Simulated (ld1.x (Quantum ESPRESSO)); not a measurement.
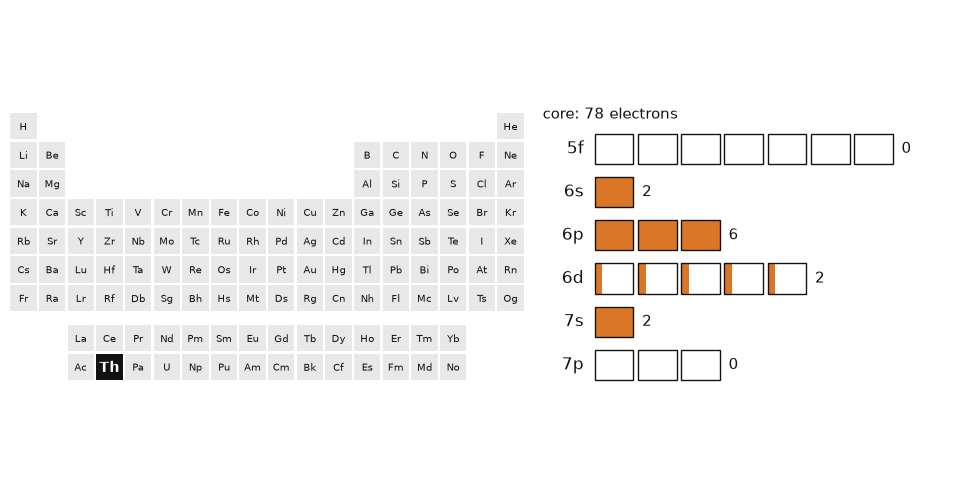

Left, the place of thorium in the periodic table; right, the valence shells of the reference configuration: a box for each of the 2l + 1 orbitals, shaded by the share of the shell that is filled, with the electron count at the right.

## Th: pseudopotential generation (part 1 of 2)

- system: thorium (Th, Z = 90), core [Xe] 4f14 5d10, reference valence 5f0 6s2 6p6 6d2 7s2 7p0, valence charge 12.
- method: RRKJ potential, PBE, scalar-relativistic, made with ld1.x (Quantum ESPRESSO) 7.5

## The input
```
 &input
   title='Th', zed=90., rel=1, dft='PBE', iswitch=3,
   config='[Rn] 5f0 6d2 7s2 7p0',
   nld=4, rlderiv=3.40, eminld=-5.0, emaxld=5.0, deld=0.02
 /
 &inputp
   pseudotype=2, tm=.false., rho0=0.01, lloc=2,
   nlcc=.true., rcore=1.45,
   file_pseudopw='Th.UPF', file_wfcaegen='ae.wfc', file_wfcncgen='nc.wfc', file_beta='beta', file_chi='chi'
 /
4
6S  1  0   2.00   0.00  2.55  2.55  0.0
6P  2  1   6.00   0.00  2.35  2.35  0.0
5F  4  3   0.00   0.00  2.00  2.00  0.0
6D  3  2   2.00   0.00  3.15  3.15  0.0
 &test
   configts(1)='5f0 6s2 6p6 6d2 7s2 7p0'
 /
```

## Input of the test run
```
 &input
   title='Th', zed=90., rel=1, dft='PBE', iswitch=2,
   config='[Rn] 5f0 6d2 7s2 7p0'
 /
 &test
   file_pseudo='Th.UPF', nconf=8,
   configts(1)='5f0 6s2 6p6 6d2 7s2 7p0',
   configts(2)='5f0 6s2 6p6 6d2 7s1 7p0',
   configts(3)='5f0 6s2 6p6 6d2 7s0 7p0',
   configts(4)='5f0 6s2 6p6 6d1 7s0 7p0',
   configts(5)='5f0 6s2 6p5 6d2 7s2 7p0',
   configts(6)='5f0 6s2 6p6 6d3 7s1 7p0',
   configts(7)='5f0 6s2 6p6 6d2 7s0 7p2',
   configts(8)='5f1 6s2 6p6 6d1 7s1 7p0'
 /
```

Hardware: 1 CPU thread, shared host.

Run as:
```bash
ld1.x < Th.in > Th.out
```

## Output
```
     Program LD1 v.7.5
     --------------------------- All-electron run ----------------------------

     Th
     scalar relativistic calculation

     atomic number is 90.00
     dft =PBE   lsd =0 sic =0 latt =0  beta=0.20 tr2=1.0E-14
     Exchange-correlation= PBE
                           (   1   4   3   4   0   0   0)
     mesh =1289 r(mesh) =  99.50325 a.u. xmin = -7.00 dx = 0.01250
     1 Ry =  13.60569312 eV, c = 137.03599908

     n l     nl                  e(Ry)          e(Ha)          e(eV)
     1 0     1S 1( 2.00)     -8089.5431     -4044.7715   -110063.8403
     2 0     2S 1( 2.00)     -1500.0551      -750.0275    -20409.2891
     2 1     2P 1( 6.00)     -1254.6239      -627.3120    -17070.0280
     3 0     3S 1( 2.00)      -375.9619      -187.9809     -5115.2219
     3 1     3P 1( 6.00)      -307.4729      -153.7365     -4183.3821
     4 0     4S 1( 2.00)       -94.5304       -47.2652     -1286.1518
     4 1     4P 1( 6.00)       -72.1496       -36.0748      -981.6452
     3 2     3D 1(10.00)      -246.2264      -123.1132     -3350.0809
     5 0     5S 1( 2.00)       -20.8196       -10.4098      -283.2655
     5 1     5P 1( 6.00)       -14.0063        -7.0031      -190.5651
     4 2     4D 1(10.00)       -48.9976       -24.4988      -666.6457
     6 0     6S 1( 2.00)        -3.3726        -1.6863       -45.8869
     5 2     5D 1(10.00)        -6.6807        -3.3403       -90.8955
     4 3     4F 1(14.00)       -24.2109       -12.1054      -329.4061
     6 1     6P 1( 6.00)        -1.7146        -0.8573       -23.3285
     5 3     5F 1( 0.00)        -0.2796        -0.1398        -3.8045
     6 2     6D 1( 2.00)        -0.2267        -0.1133        -3.0843
     7 0     7S 1( 2.00)        -0.3244        -0.1622        -4.4131
     7 1     7P 1( 0.00)        -0.0917        -0.0459        -1.2482

     final scf error:  5.5E-15 reached in  25 iterations

     Etot =  -52895.233354 Ry,  -26447.616677 Ha, -719676.312682 eV

     Ekin =   61732.312656 Ry,   30866.156328 Ha,  839910.901767 eV
     Encl = -133468.827397 Ry,  -66734.413699 Ha,-1815935.907054 eV
     Eh   =   19748.167878 Ry,    9874.083939 Ha,  268687.511892 eV
     Exc  =    -906.886491 Ry,    -453.443245 Ha,  -12338.819287 eV

     normalization and overlap integrals

     s(1S/1S) =  1.000000  <r> =   0.0141  <r2> =    0.0003  r(max) =   0.0084
     s(2S/2S) =  1.000000  <r> =   0.0592  <r2> =    0.0042  r(max) =   0.0498
     s(2P/2P) =  1.000000  <r> =   0.0549  <r2> =    0.0037  r(max) =   0.0423
     s(3S/3S) =  1.000000  <r> =   0.1527  <r2> =    0.0267  r(max) =   0.1405
     s(3P/3P) =  1.000000  <r> =   0.1565  <r2> =    0.0284  r(max) =   0.1441
     s(4S/4S) =  1.000000  <r> =   0.3316  <r2> =    0.1240  r(max) =   0.3167
     s(4P/4P) =  1.000000  <r> =   0.3565  <r2> =    0.1442  r(max) =   0.3371
     s(3D/3D) =  1.000000  <r> =   0.1422  <r2> =    0.0236  r(max) =   0.1165
     s(5S/5S) =  1.000000  <r> =   0.6972  <r2> =    0.5430  r(max) =   0.6621
     s(5P/5P) =  1.000000  <r> =   0.7848  <r2> =    0.6909  r(max) =   0.7318
     s(4D/4D) =  1.000000  <r> =   0.3707  <r2> =    0.1581  r(max) =   0.3371
     s(6S/6S) =  1.000000  <r> =   1.5341  <r2> =    2.6264  r(max) =   1.4193
     s(5D/5D) =  1.000000  <r> =   0.9287  <r2> =    0.9792  r(max) =   0.8292
     s(4F/4F) =  1.000000  <r> =   0.3702  <r2> =    0.1610  r(max) =   0.2975
     s(6P/6P) =  1.000000  <r> =   1.8774  <r2> =    3.9618  r(max) =   1.6698
     s(5F/5F) =  1.000000  <r> =   1.6009  <r2> =    3.2182  r(max) =   1.1476
     s(6D/6D) =  1.000000  <r> =   3.1485  <r2> =   11.7241  r(max) =   2.4295
     s(7S/7S) =  1.000000  <r> =   4.0641  <r2> =   18.6376  r(max) =   3.5349
     s(7P/7P) =  1.000000  <r> =   5.9758  <r2> =   40.9644  r(max) =   4.8924

     ------------------------ End of All-electron run ------------------------

     --------------------- Generating NC pseudopotential ---------------------

      Generating local pot.: lloc=2, matching radius rcloc =   3.1500

      Computing core charge for nlcc:

       r > 1.46 : true rho core
       r < 1.46 : rho core = a sin(br)/r    a=   6.45  b=   1.90

      Integrated core pseudo-charge :   7.89

      Wfc   6S  rcut= 2.522  Estimated cut-off energy=        8.88 Ry
      Using 4 Bessel functions for this wfc, rho(0) = 0.010
      This function has    0 nodes for 0 < r <    2.522

      Wfc   6P  rcut= 2.340  Estimated cut-off energy=       33.06 Ry
      This function has    0 nodes for 0 < r <    2.340

      Wfc   5F  rcut= 2.014  Estimated cut-off energy=       73.17 Ry
      This function has    0 nodes for 0 < r <    2.014

     ------------------- End of pseudopotential generation -------------------

     --------------------------- All-electron run ----------------------------

     Th
     scalar relativistic calculation

     atomic number is 90.00
     dft =PBE   lsd =0 sic =0 latt =0  beta=0.20 tr2=1.0E-14
     Exchange-correlation= PBE
                           (   1   4   3   4   0   0   0)
     mesh =1289 r(mesh) =  99.50325 a.u. xmin = -7.00 dx = 0.01250
     1 Ry =  13.60569312 eV, c = 137.03599908

     n l     nl                  e(Ry)          e(Ha)          e(eV)
     1 0     1S 1( 2.00)     -8089.5431     -4044.7715   -110063.8403
     2 0     2S 1( 2.00)     -1500.0551      -750.0275    -20409.2891
     2 1     2P 1( 6.00)     -1254.6239      -627.3120    -17070.0280
     3 0     3S 1( 2.00)      -375.9619      -187.9809     -5115.2219
     3 1     3P 1( 6.00)      -307.4729      -153.7365     -4183.3821
     4 0     4S 1( 2.00)       -94.5304       -47.2652     -1286.1518
     4 1     4P 1( 6.00)       -72.1496       -36.0748      -981.6452
     3 2     3D 1(10.00)      -246.2264      -123.1132     -3350.0809
     5 0     5S 1( 2.00)       -20.8196       -10.4098      -283.2655
     5 1     5P 1( 6.00)       -14.0063        -7.0031      -190.5651
     4 2     4D 1(10.00)       -48.9976       -24.4988      -666.6457
     6 0     6S 1( 2.00)        -3.3726        -1.6863       -45.8869
     5 2     5D 1(10.00)        -6.6807        -3.3403       -90.8955
     4 3     4F 1(14.00)       -24.2109       -12.1054      -329.4061
     6 1     6P 1( 6.00)        -1.7146        -0.8573       -23.3285
     5 3     5F 1( 0.00)        -0.2796        -0.1398        -3.8045
     6 2     6D 1( 2.00)        -0.2267        -0.1133        -3.0843
     7 0     7S 1( 2.00)        -0.3244        -0.1622        -4.4131
     7 1     7P 1( 0.00)        -0.0917        -0.0459        -1.2482

     final scf error:  5.5E-15 reached in  25 iterations

     Etot =  -52895.233354 Ry,  -26447.616677 Ha, -719676.312682 eV

     Ekin =   61732.312656 Ry,   30866.156328 Ha,  839910.901767 eV
     Encl = -133468.827397 Ry,  -66734.413699 Ha,-1815935.907054 eV
     Eh   =   19748.167878 Ry,    9874.083939 Ha,  268687.511892 eV
     Exc  =    -906.886491 Ry,    -453.443245 Ha,  -12338.819287 eV

     normalization and overlap integrals

     s(1S/1S) =  1.000000  <r> =   0.0141  <r2> =    0.0003  r(max) =   0.0084
     s(2S/2S) =  1.000000  <r> =   0.0592  <r2> =    0.0042  r(max) =   0.0498
     s(2P/2P) =  1.000000  <r> =   0.0549  <r2> =    0.0037  r(max) =   0.0423
     s(3S/3S) =  1.000000  <r> =   0.1527  <r2> =    0.0267  r(max) =   0.1405
     s(3P/3P) =  1.000000  <r> =   0.1565  <r2> =    0.0284  r(max) =   0.1441
     s(4S/4S) =  1.000000  <r> =   0.3316  <r2> =    0.1240  r(max) =   0.3167
     s(4P/4P) =  1.000000  <r> =   0.3565  <r2> =    0.1442  r(max) =   0.3371
     s(3D/3D) =  1.000000  <r> =   0.1422  <r2> =    0.0236  r(max) =   0.1165
     s(5S/5S) =  1.000000  <r> =   0.6972  <r2> =    0.5430  r(max) =   0.6621
     s(5P/5P) =  1.000000  <r> =   0.7848  <r2> =    0.6909  r(max) =   0.7318
     s(4D/4D) =  1.000000  <r> =   0.3707  <r2> =    0.1581  r(max) =   0.3371
     s(6S/6S) =  1.000000  <r> =   1.5341  <r2> =    2.6264  r(max) =   1.4193
     s(5D/5D) =  1.000000  <r> =   0.9287  <r2> =    0.9792  r(max) =   0.8292
     s(4F/4F) =  1.000000  <r> =   0.3702  <r2> =    0.1610  r(max) =   0.2975
     s(6P/6P) =  1.000000  <r> =   1.8774  <r2> =    3.9618  r(max) =   1.6698
     s(5F/5F) =  1.000000  <r> =   1.6009  <r2> =    3.2182  r(max) =   1.1476
     s(6D/6D) =  1.000000  <r> =   3.1485  <r2> =   11.7241  r(max) =   2.4295
     s(7S/7S) =  1.000000  <r> =   4.0641  <r2> =   18.6376  r(max) =   3.5349
     s(7P/7P) =  1.000000  <r> =   5.9758  <r2> =   40.9644  r(max) =   4.8924

     ------------------------ End of All-electron run ------------------------

     Computing logarithmic derivative in   3.38367
     Message from routine compute phi:
     negative determinant

      ld=  -0.117905 f2ae -0.159211 faenor  0.484655
     Computing logarithmic derivative in   3.38367
     Computing the partial wave expansion
     R is outside the sphere for l=    0 j= 0.00
     R is outside the sphere for l=    1 j= 0.00
       no projector for channel:   2
     R is outside the sphere for l=    3 j= 0.00

     ---------------------- Testing the pseudopotential ----------------------

     Th
     scalar relativistic calculation

     atomic number is 90.00   valence charge is 12.00
     dft =PBE   lsd =0 sic =0 latt =0  beta=0.20 tr2=1.0E-14
     mesh =1289 r(mesh) =  99.50325 xmin = -7.00 dx = 0.01250

     n l     nl             e AE (Ry)        e PS (Ry)    De AE-PS (Ry)
     4 3     5F   1( 0.00)       -0.27963       -0.27963        0.00000
     1 0     6S   1( 2.00)       -3.37263       -3.37263       -0.00000
     2 1     6P   1( 6.00)       -1.71462       -1.71462       -0.00000
     3 2     6D   1( 2.00)       -0.22669       -0.22669        0.00000
     2 0     7S   1( 2.00)       -0.32436       -0.41138        0.08702  !
     3 1     7P   1( 0.00)       -0.09174       -0.09455        0.00281

     eps = 3.6E-15  iter = 16

     Etot =  -52895.233354 Ry,  -26447.616677 Ha, -719676.312682 eV
     Etotps =   -82.389087 Ry,     -41.194544 Ha,   -1120.960641 eV

     Ekin =      16.620172 Ry,       8.310086 Ha,     226.128964 eV
     Encl =    -131.804283 Ry,     -65.902141 Ha,   -1793.288620 eV
     Ehrt =      58.024239 Ry,      29.012120 Ha,     789.459994 eV
     Ecxc =     -19.330933 Ry,      -9.665467 Ha,    -263.010745 eV
     (Ecc =      -7.945562 Ry,      -3.972781 Ha,    -108.104877 eV)
     Epseu=      -5.898283 Ry,      -2.949142 Ha,     -80.250233 eV

     ---------------------- End of pseudopotential test ----------------------
```

## Output of the test run (extracts)
```
     ---------------------- Testing the pseudopotential ----------------------

     Th
     scalar relativistic calculation

     atomic number is 90.00   valence charge is 12.00
     dft =PBE   lsd =0 sic =0 latt =0  beta=0.20 tr2=1.0E-14
     mesh =1289 r(mesh) =  99.50325 xmin = -7.00 dx = 0.01250

     n l     nl             e AE (Ry)        e PS (Ry)    De AE-PS (Ry)
     4 3     5F   1( 0.00)       -0.27963       -0.27963        0.00000
     1 0     6S   1( 2.00)       -3.37263       -3.37263       -0.00000
     2 1     6P   1( 6.00)       -1.71462       -1.71462       -0.00000
     3 2     6D   1( 2.00)       -0.22669       -0.22669        0.00000
     2 0     7S   1( 2.00)       -0.32436       -0.41138        0.08702  !
     3 1     7P   1( 0.00)       -0.09174       -0.09455        0.00281

     eps = 7.8E-16  iter = 19

     Etot =  -52895.233354 Ry,  -26447.616677 Ha, -719676.312686 eV
     Etotps =   -82.389089 Ry,     -41.194544 Ha,   -1120.960656 eV

     Ekin =      16.620171 Ry,       8.310086 Ha,     226.128949 eV
     Encl =    -131.804283 Ry,     -65.902141 Ha,   -1793.288627 eV
     Ehrt =      58.024240 Ry,      29.012120 Ha,     789.460000 eV
     Ecxc =     -19.330933 Ry,      -9.665467 Ha,    -263.010745 eV
     (Ecc =      -7.945562 Ry,      -3.972781 Ha,    -108.104877 eV)
     Epseu=      -5.898283 Ry,      -2.949142 Ha,     -80.250233 eV

     ---------------------- End of pseudopotential test ----------------------

     ---------------------- Testing the pseudopotential ----------------------

     Th
     scalar relativistic calculation

     atomic number is 90.00   valence charge is 12.00
     dft =PBE   lsd =0 sic =0 latt =0  beta=0.20 tr2=1.0E-14
     mesh =1289 r(mesh) =  99.50325 xmin = -7.00 dx = 0.01250

     n l     nl             e AE (Ry)        e PS (Ry)    De AE-PS (Ry)
     4 3     5F   1( 0.00)       -0.71913       -0.79206        0.07293  !
     1 0     6S   1( 2.00)       -3.81465       -3.88947        0.07481  !
     2 1     6P   1( 6.00)       -2.15573       -2.21744        0.06171  !
     3 2     6D   1( 2.00)       -0.63586       -0.68107        0.04522  !
     2 0     7S   1( 1.00)       -0.69505       -0.85573        0.16067  !
     3 1     7P   1( 0.00)       -0.40335       -0.44251        0.03916  !

     eps = 3.9E-15  iter = 19

     Etot =  -52894.727230 Ry,  -26447.363615 Ha, -719669.426515 eV
     Etotps =   -81.761406 Ry,     -40.880703 Ha,   -1112.420605 eV
     dEtot_ae =       0.506124 Ry
     dEtot_ps =       0.627682 Ry,   Delta E=      -0.121558 Ry

     Ekin =      16.398421 Ry,       8.199210 Ha,     223.111880 eV
     Encl =    -125.738723 Ry,     -62.869361 Ha,   -1710.762479 eV
     Ehrt =      52.339261 Ry,      26.169631 Ha,     712.111928 eV
     Ecxc =     -18.853623 Ry,      -9.426811 Ha,    -256.516605 eV
     (Ecc =      -7.945562 Ry,      -3.972781 Ha,    -108.104877 eV)
     Epseu=      -5.906743 Ry,      -2.953371 Ha,     -80.365329 eV

     ---------------------- End of pseudopotential test ----------------------

     ---------------------- Testing the pseudopotential ----------------------

     Th
     scalar relativistic calculation

     atomic number is 90.00   valence charge is 12.00
     dft =PBE   lsd =0 sic =0 latt =0  beta=0.20 tr2=1.0E-14
     mesh =1289 r(mesh) =  99.50325 xmin = -7.00 dx = 0.01250

     n l     nl             e AE (Ry)        e PS (Ry)    De AE-PS (Ry)
     4 3     5F   1( 0.00)       -1.22170       -1.40320        0.18150  !
     1 0     6S   1( 2.00)       -4.32149       -4.50605        0.18456  !
     2 1     6P   1( 6.00)       -2.65779       -2.80615        0.14836  !
     3 2     6D   1( 2.00)       -1.09477       -1.20276        0.10800  !
     2 0     7S   1( 0.00)       -1.10208       -1.37554        0.27345  !
     3 1     7P   1( 0.00)       -0.75482       -0.84873        0.09391  !

     eps = 2.8E-15  iter = 12

     Etot =  -52893.831816 Ry,  -26446.915908 Ha, -719657.243785 eV
     Etotps =   -80.652922 Ry,     -40.326461 Ha,   -1097.338902 eV
     dEtot_ae =       1.401538 Ry
     dEtot_ps =       1.736167 Ry,   Delta E=      -0.334629 Ry

     Ekin =      15.871663 Ry,       7.935832 Ha,     215.944978 eV
     Encl =    -118.546521 Ry,     -59.273260 Ha,   -1612.907580 eV
     Ehrt =      46.206176 Ry,      23.103088 Ha,     628.667055 eV
     Ecxc =     -18.269438 Ry,      -9.134719 Ha,    -248.568364 eV
     (Ecc =      -7.945562 Ry,      -3.972781 Ha,    -108.104877 eV)
     Epseu=      -5.914803 Ry,      -2.957401 Ha,     -80.474991 eV

     ---------------------- End of pseudopotential test ----------------------

     ---------------------- Testing the pseudopotential ----------------------

     Th
     scalar relativistic calculation

     atomic number is 90.00   valence charge is 12.00
     dft =PBE   lsd =0 sic =0 latt =0  beta=0.20 tr2=1.0E-14
     mesh =1289 r(mesh) =  99.50325 xmin = -7.00 dx = 0.01250

     n l     nl             e AE (Ry)        e PS (Ry)    De AE-PS (Ry)
     4 3     5F   1( 0.00)       -1.90252       -2.09883        0.19632  !
     1 0     6S   1( 2.00)       -5.01115       -5.20886        0.19771  !
     2 1     6P   1( 6.00)       -3.32403       -3.48770        0.16367  !
     3 2     6D   1( 1.00)       -1.68119       -1.80888        0.12769  !
     2 0     7S   1( 0.00)       -1.60700       -1.96100        0.35400  !
     3 1     7P   1( 0.00)       -1.19081       -1.31725        0.12644  !

     eps = 7.0E-16  iter = 12

     Etot =  -52892.448702 Ry,  -26446.224351 Ha, -719638.425563 eV
     Etotps =   -79.151495 Ry,     -39.575747 Ha,   -1076.910945 eV
     dEtot_ae =       2.784652 Ry
     dEtot_ps =       3.237594 Ry,   Delta E=      -0.452942 Ry

     Ekin =      14.770823 Ry,       7.385411 Ha,     200.967284 eV
     Encl =    -109.966830 Ry,     -54.983415 Ha,   -1496.174940 eV
     Ehrt =      39.644648 Ry,      19.822324 Ha,     539.392919 eV
     Ecxc =     -17.618313 Ry,      -8.809156 Ha,    -239.709360 eV
     (Ecc =      -7.945562 Ry,      -3.972781 Ha,    -108.104877 eV)
     Epseu=      -5.981823 Ry,      -2.990912 Ha,     -81.386849 eV

     ---------------------- End of pseudopotential test ----------------------

     ---------------------- Testing the pseudopotential ----------------------

     Th
     scalar relativistic calculation

     atomic number is 90.00   valence charge is 12.00
     dft =PBE   lsd =0 sic =0 latt =0  beta=0.20 tr2=1.0E-14
     mesh =1289 r(mesh) =  99.50325 xmin = -7.00 dx = 0.01250

     n l     nl             e AE (Ry)        e PS (Ry)    De AE-PS (Ry)
     4 3     5F   1( 0.00)       -0.96852       -0.94032       -0.02820  !
     1 0     6S   1( 2.00)       -4.06573       -4.04198       -0.02375  !
     2 1     6P   1( 5.00)       -2.36695       -2.35556       -0.01139  !
     3 2     6D   1( 2.00)       -0.76496       -0.76719        0.00223
     2 0     7S   1( 2.00)       -0.77688       -0.91859        0.14171  !
     3 1     7P   1( 0.00)       -0.44942       -0.46849        0.01908  !

     eps = 4.5E-15  iter = 18

     Etot =  -52893.203263 Ry,  -26446.601631 Ha, -719648.691887 eV
     Etotps =   -80.361670 Ry,     -40.180835 Ha,   -1093.376226 eV
     dEtot_ae =       2.030091 Ry
     dEtot_ps =       2.027418 Ry,   Delta E=       0.002673 Ry

     Ekin =      16.417116 Ry,       8.208558 Ha,     223.366241 eV
     Encl =    -123.630378 Ry,     -61.815189 Ha,   -1682.076980 eV
     Ehrt =      50.890098 Ry,      25.445049 Ha,     692.395052 eV
     Ecxc =     -18.637084 Ry,      -9.318542 Ha,    -253.570443 eV
     (Ecc =      -7.945562 Ry,      -3.972781 Ha,    -108.104877 eV)
     Epseu=      -5.401422 Ry,      -2.700711 Ha,     -73.490097 eV

     ---------------------- End of pseudopotential test ----------------------

     ---------------------- Testing the pseudopotential ----------------------

     Th
     scalar relativistic calculation

     atomic number is 90.00   valence charge is 12.00
     dft =PBE   lsd =0 sic =0 latt =0  beta=0.20 tr2=1.0E-14
     mesh =1289 r(mesh) =  99.50325 xmin = -7.00 dx = 0.01250

     n l     nl             e AE (Ry)        e PS (Ry)    De AE-PS (Ry)
     4 3     5F   1( 0.00)       -0.20820       -0.26727        0.05907  !
     1 0     6S   1( 2.00)       -3.29635       -3.35846        0.06211  !
     2 1     6P   1( 6.00)       -1.64668       -1.69118        0.04450  !
     3 2     6D   1( 3.00)       -0.18502       -0.20787        0.02286  !
     2 0     7S   1( 1.00)       -0.29589       -0.40508        0.10919  !
     3 1     7P   1( 0.00)       -0.07935       -0.09090        0.01155  !

     eps = 9.0E-15  iter = 18

     Etot =  -52895.129140 Ry,  -26447.564570 Ha, -719674.894785 eV
     Etotps =   -82.198133 Ry,     -41.099067 Ha,   -1118.362579 eV
     dEtot_ae =       0.104214 Ry
     dEtot_ps =       0.190955 Ry,   Delta E=      -0.086741 Ry

     Ekin =      16.908536 Ry,       8.454268 Ha,     230.052356 eV
     Encl =    -132.216754 Ry,     -66.108377 Ha,   -1798.900578 eV
     Ehrt =      58.299381 Ry,      29.149690 Ha,     793.203482 eV
     Ecxc =     -19.325347 Ry,      -9.662673 Ha,    -262.934736 eV
     (Ecc =      -7.945562 Ry,      -3.972781 Ha,    -108.104877 eV)
     Epseu=      -5.863950 Ry,      -2.931975 Ha,     -79.783104 eV
```

(Continued in part 2.) Outcome of the run: generated; the pseudo-atom misses its reference levels by up to 1.18 eV (7s, which has no pseudo-wave of its own).

The calculation behind this took 2 s on one thread (processor not recorded).
